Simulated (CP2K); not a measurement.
# Inner-shell spectrum of formamidine, part 3 of 3

Aim: the absorption lines of gas-phase formamidine (C K and N K edges), atom by atom, and how they depend on functional, basis and the core-level correction.

CP2K 2026.2; core excitations of formamidine by linear-response TDDFT with core-valence separation.

So far. Step 9 (Another basis, C K edge): Against PBEh(45%) in aug-cc-pVTZ, the leading line moves by +0.08 eV, to 282.52 eV. The next line of C2 over the strength cut lies 3.29 eV higher, against 3.03. Step 10 (GW2X on another functional, N K edge): The closing ENERGY line (-149.135 Ha) differs from the SCF total energy (-149.902 Ha); it is printed after the GW2X step and isn't used here.

## 10. GW2X on another functional, N K edge (continued)

Level of this step: core excitations by linear-response TDDFT with core-valence separation, all-electron GAPW, PBEh(60%), GW2X correction of the core level (CP2K).

Against PBEh(45%) in aug-cc-pVTZ, the leading line moves by +2.18 eV, to 396.92 eV. For N1 the rule picks another line of the list in the two runs, so no shift is given. The next line of N3 over the strength cut lies 2.83 eV higher, against 2.20.

```tsv
atom	GW2X shift (eV)	core ionisation energy (eV)	leading line (eV)	term value (eV)
N1	-2.36	405.01	400.92	4.09
N3	-2.70	403.06	396.92	6.14
```

## 11. Another basis, C K edge

Changed: basis from aug-cc-pVTZ to aug-pc-1.

File run.inp:

```
&GLOBAL
  PROJECT mol
  RUN_TYPE ENERGY
  PRINT_LEVEL LOW
  PREFERRED_DIAG_LIBRARY SCALAPACK
&END GLOBAL
&FORCE_EVAL
  &DFT
    BASIS_SET_FILE_NAME EMSL_BASIS_SETS
    POTENTIAL_FILE_NAME POTENTIAL
    AUTO_BASIS RI_XAS MEDIUM
    CHARGE 0
    &MGRID
      CUTOFF 300
      REL_CUTOFF 50
      NGRIDS 5
    &END MGRID
    &QS
      METHOD GAPW
    &END QS
    &POISSON
      PERIODIC NONE
      PSOLVER WAVELET
    &END POISSON
    &SCF
      SCF_GUESS ATOMIC
      EPS_SCF 1.0E-07
      MAX_SCF 60
    &END SCF
    &XC
      &XC_FUNCTIONAL
        &HYB_GGA_XC_PBEH
          _BETA 0.45
        &END HYB_GGA_XC_PBEH
      &END XC_FUNCTIONAL
      &HF
        FRACTION 0.45
        &MEMORY
          MAX_MEMORY 3600
        &END MEMORY
      &END HF
    &END XC
    &XAS_TDP
      &DONOR_STATES
        DEFINE_EXCITED BY_INDEX
        ATOM_LIST 2
        STATE_TYPES 1s
        N_SEARCH 3
        LOCALIZE
      &END DONOR_STATES
      TAMM_DANCOFF T
      N_EXCITED 30
      GRID C 150 200
      &KERNEL
        RI_REGION 3
        &XC_FUNCTIONAL
          &HYB_GGA_XC_PBEH
            _BETA 0.45
          &END HYB_GGA_XC_PBEH
        &END XC_FUNCTIONAL
        &EXACT_EXCHANGE
          FRACTION 0.45
        &END EXACT_EXCHANGE
      &END KERNEL
    &END XAS_TDP
    &LOCALIZE
    &END LOCALIZE
  &END DFT
  &SUBSYS
    &CELL
      ABC 11 11 11
      PERIODIC NONE
    &END CELL
    &TOPOLOGY
      &CENTER_COORDINATES
      &END CENTER_COORDINATES
    &END TOPOLOGY
    &COORD
      N     0.194460    0.756579   -0.467851
      C    -0.073083   -0.559725   -0.149714
      N    -0.560141   -1.042333    0.935722
      H     0.217474    1.442410    0.281069
      H     0.803852    0.952319   -1.254559
      H     0.134795   -1.248347   -0.979453
      H    -0.717358   -0.300904    1.634787
    &END COORD
    &KIND N
      BASIS_SET aug-pc-1
      POTENTIAL ALL
    &END KIND
    &KIND C
      BASIS_SET aug-pc-1
      POTENTIAL ALL
    &END KIND
    &KIND H
      BASIS_SET aug-pc-1
      POTENTIAL ALL
    &END KIND
  &END SUBSYS
&END FORCE_EVAL
```

Launch:

```sh
$ OMP_NUM_THREADS=2 cp2k.psmp -i run.inp -o run.out
```

Numbers of over 12 decimals in the logs are rounded to 6 here.

The program printed:

```text
 [... SCF ...]
 Total energy:                                              -149.818767
 [...]
  # Start of calculations for donor state of type 1s for atom   2 of kind C
    The following localized MO(s) have been associated with the donor state(s)
    based on the overlap with the components of a minimal STO basis:
                                             Spin   MO index     overlap(sum)
                                                1          3          0.99793
    The next best overlap for spin 1 is 0.00000 for MO with index    1
    Mulliken population analysis retricted to the associated MO(s) yields:
                                                  Spin  MO index     charge
                                                     1         3      0.998
    Calculations done:
    First singlet XAS excitation energy (eV):                282.500798
  !===========================================================================!
  !     End of TDDFPT driven X-rays absorption spectroscopy calculations      !
  !===========================================================================!
 ENERGY| Total FORCE_EVAL ( QS ) energy [hartree]           -149.818767
```

Elapsed: 21 s, on 2 threads of Arm Neoverse V2, shared host; peak memory 1.1 GiB.

Against PBEh(45%) in aug-cc-pVTZ, the leading line moves by +0.06 eV, to 282.50 eV.

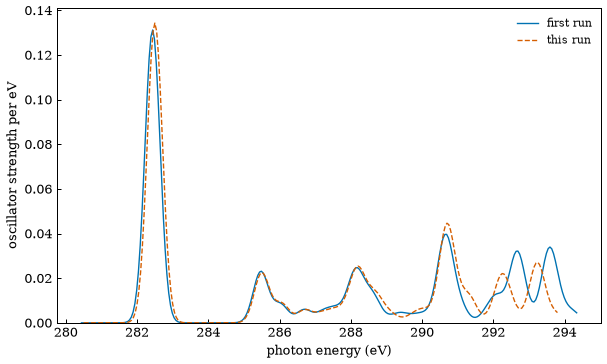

This run beside the first.

## 12. The C K edge level by level

```tsv
level	exact exchange (%)	C2 (eV)
PBEh(45%)	45	282.44
BHandHLYP	50	284.34
PBEh(45%) + GW2X	45	287.68
```

Leading lines.

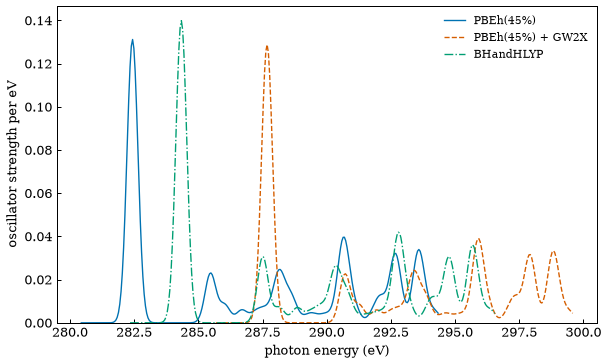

The spectrum at each level.

## 13. The N K edge level by level

```tsv
level	exact exchange (%)	N1 (eV)	N3 (eV)
PBEh(45%)	45	398.07*	394.74
PBEh(60%)	60	403.28	399.62
PBEh(45%) + GW2X	45	402.00*	398.31
PBEh(60%) + GW2X	60	400.92	396.92
```

Leading lines; a star marks one with a weaker line over the strength cut below it.

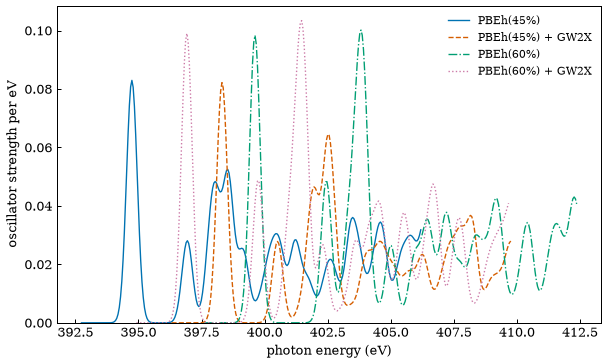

The spectrum at each level.

## 14. Results

```
C 1s ionisation energy, PBEh(45%) + GW2X  : C2 293.00 eV
N 1s ionisation energy, PBEh(45%) + GW2X  : N1 404.80 and N3 402.83 eV
C K edge, leading lines, PBEh(45%) + GW2X : C2 287.68 eV
N K edge, leading lines, PBEh(45%) + GW2X : N1 402.00 eV and N3 398.31 eV
```

What this shows: At the C K edge the leading line of C2 moves from 282.4 eV (PBEh(45%)) to 284.3 eV (BHandHLYP); with GW2X it lies at 287.7 eV (PBEh(45%)). At PBEh(45%) + GW2X the leading lines run from N3 (bonded to C and H) to N1 (bonded to C and 2 H) over 3.69 eV. Lines are vertical, at one geometry, with no vibrational structure. GW2X ionisation energies and lines can be off by 1 to 2 eV either way, and a good line position may hide errors that cancel. These values hold no scalar relativity, about 0.1 eV for C 1s. Rydberg lines, and the discretised continuum above threshold, depend on the basis and the box.

[Banner, clock and machine lines of the logs are left out without a mark of their own.]

[Logs are printed without paths, hosts, clocks, repeated set-up lines and the standing remarks that a program may print on its own settings, such as how far it seeks lower states.]

[Hosts, paths, dates, database ids (printed as entryN), source tags and the programs' standing remarks are cut or masked in the printed files.]
